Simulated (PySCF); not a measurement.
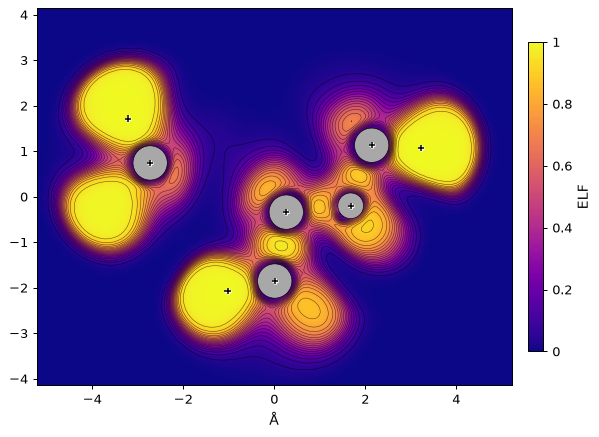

The electron localisation function on a plane through atoms (crosses mark nuclei in the plane; grey discs cover the cores).

Method: PySCF 2.14.0, PBE0/pcSseg-1, SCF density, gas phase, non-relativistic.

Candidates:
A. C2H4BF4N (SMILES NB(F)CC(F)(F)F)
B. C5H13BO3 (SMILES COBC(C)(OC)OC)
C. C4H6SSi (SMILES C#C[C@H]1CS[SiH2]1)

**Which candidate gave the map?**

Candidate B: C5H13BO3 on the plane of atoms O8, C9 and H20, which holds C, O and H. C–O (1.41 Å): the ELF peaks at about 0.90 between the atoms (a shared but strongly polarised pair). C–C (1.54 Å): the ELF peaks at about 0.95 between the atoms, as expected for localised, covalent bonding.

Timing: 3 timed runs behind this (PBE0/pcSseg-1 NMR shielding; inputs of 12 to 22 atoms) took 37 to 99 s of wall time each, on one thread of Arm Neoverse N1. The hosts were shared with other jobs, which can slow a run.
